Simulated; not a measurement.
# Work function of Au(110) under Br

PBE in the unnamed code; the work function is that of the covered face.

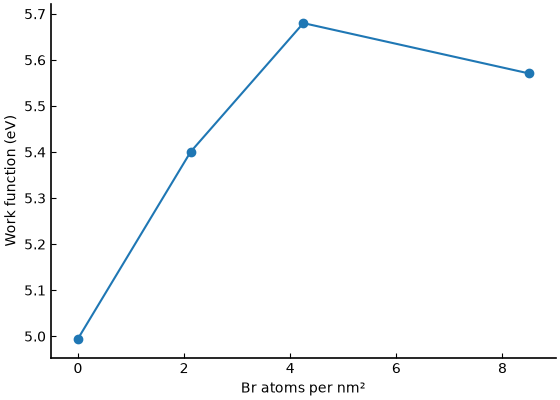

The clean face has 4.99 eV. With Br the work function rises to 5.68 eV at 4.2 per nm², and then falls again to 5.57 eV. Whether layers this dense form on the real surface isn't tested.

| Br per nm² | work function (eV) |
| --- | --- |
| 0.00 | 4.99 |
| 2.12 | 5.40 |
| 4.25 | 5.68 |
| 8.50 | 5.57 |

Values given without a source come from calculations.

Wall times in the study that this comes from, which may hold more runs than are used here (unnamed code, PBE, cutoff 420 eV), all on 4 threads of Arm Neoverse V1, shared host:

| run | formula | atoms | k-mesh | wall time |
| --- | --- | --- | --- | --- |
| relaxation of atoms | Au | 5 | 7×10×1 | 35 s |
| relaxation of atoms and DOS | Au20Br | 21 | 4×5×1 | 8.8 min |
| relaxation of atoms and DOS | Au10Br | 22 | 4×5×1 | 8.1 min |
| relaxation of atoms | Au5Br | 6 | 7×10×1 | 55 s |
